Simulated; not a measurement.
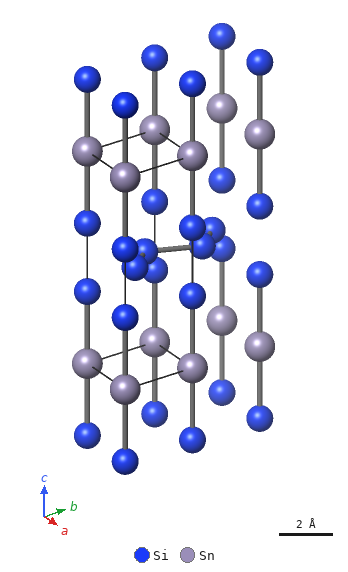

Starting structure of crystalline Si$_{4}$Sn (a generated structure, set up in P6/mmm). A ball-and-stick model of the cell of the calculation, repeated 1 × 2 × 1 with one cell outlined, seen slightly off an axis.

Computed with DFT PBE, scalar-relativistic, plane waves, PAW.

The input:
```yaml
crystal:
  lattice:
    - [4.0227311449, 0.0, 0.0]
    - [-2.0113655725, 3.4837873641, 0.0]
    - [0.0, 0.0, 8.3041899135]
  atoms:
    - { symbol: Si, position: [0.0, 0.0, 0.3389707954] }
    - { symbol: Si, position: [0.0, 0.0, 0.6610292046] }
    - { symbol: Si, position: [0.3333333333, 0.6666666667, 0.5] }
    - { symbol: Si, position: [0.6666666667, 0.3333333333, 0.5] }
    - { symbol: Sn, position: [0.0, 0.0, 0.0] }
basis:
  ecutwfc: 420
kpoints:
  mp_grid: { grid: [12, 12, 6] }
hamiltonian:
  xc: pbe
scf:
  occupations: { method: gaussian, width: 0.1 }
output:
  forces: true
  stress: true
  eigenvalues: true
  write_density: true
  write_potential: true
  elf: true
  volumetric_format: npy
relax:
  adjacent_minimum: "off"
  f_tol: 0.01
  max_steps: 80
  cell: { stress_tol: 0.05 }
```

Run as
```bash
dft run input.yaml --threads 1 --pin off --max-ram 2560MiB --backend cpu --events-out ev --progress --plain --runs-dir out
```

> Predict the outcome.

The largest moves relative to the cell, 0.011 Å, are those of Si1 and Si2. Si2 goes along +c. Sn stays in place. The volume changes by −0.4 %, with a = b 4.023 → 4.042 Å (+0.5 %), c 8.304 → 8.190 Å (−1.4 %). Among the contacts that change: Si1–Sn5 2.815 → 2.765 Å, Si3–Si4 2.323 → 2.333 Å. The space group stays P6/mmm (No. 191). After 3 accepted moves (5 points after the start) the energy has fallen by 1.5 meV per atom. The largest force component goes from 0.094 to 0.0013 eV/Å. The pressure goes from 0.02 to 0.01 GPa. The line search rejected the trial step at point 3 of the run, counted from 0. The SCF was repeated once at an unchanged geometry on a basis and grid sized afresh for the cell, which shifted the energy by less than 0.05 meV per atom at most.

The structure at the end:

```
Si Sn
1.0
     4.04161    0.00000    0.00000
    -2.02080    3.50014    0.00000
     0.00000    0.00000    8.19009
Si Sn
4 1
Direct
  0.00000 0.00000 0.33757
  0.00000 0.00000 0.66243
  0.33333 0.66667 0.50000
  0.66667 0.33333 0.50000
  0.00000 0.00000 0.00000
```

After the run, drawn alike:

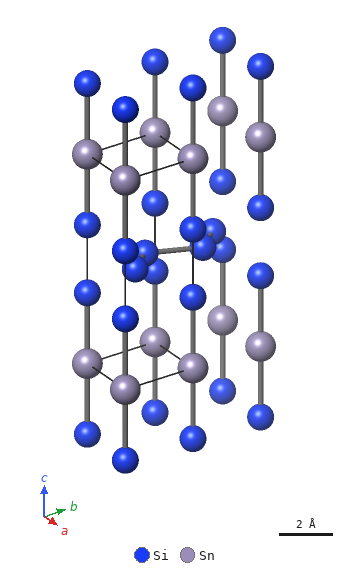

Timing: the PBE cell relaxation behind this (5 atoms in its input) took 72 s on one thread of Intel Xeon at 2.7 GHz, with a peak memory of 0.5 GiB. The host was shared with other jobs. The program was a development build.
